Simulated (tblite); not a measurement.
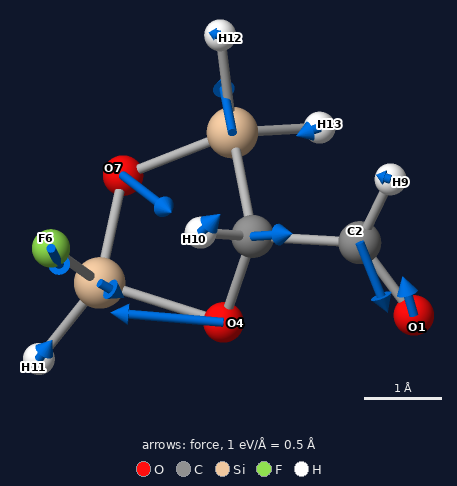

Starting geometry of C2H5FO3Si2 with the computed forces as blue arrows. Style: ball-and-stick. Shown at a tilt.

Method: GFN2-xTB geometry optimisation, gas phase (tblite 0.8.0). 

What follows when this structure is relaxed?

It isn't relaxed: the largest force vector, on an O atom, is 3.03 eV/Å. The final displacements follow the starting forces only in part (cosine between the two patterns 0.37). The largest move after the best rigid fit is that of an O atom, 1.69 Å. By element the largest moves are O 1.69 Å, F 1.44 Å, H 1.39 Å, C 0.62 Å, Si 0.30 Å. Near-neighbour distances that change, for instance: O–Si 1.731 → 1.617 Å, C–Si 1.867 → 1.978 Å, F–Si 1.690 → 1.597 Å, O–Si 1.721 → 1.658 Å. Bond angles that change, for instance: C–O–Si 96.7° → 114.8°, Si–O–Si 99.7° → 116.7°, C–C–Si 113.1° → 101.4°. Among other motions, torsion angles change about C–O by about 100°, O–Si by about 95°, C–Si by about 70°. Over 88 geometry steps the energy falls by 39.9 kcal/mol.

The GFN2-xTB geometry optimisation behind this (13 atoms in its input) took 0.66 s on one thread of Arm Neoverse V1, with a peak memory of 0.17 GiB. The host was shared, so the time is rough.
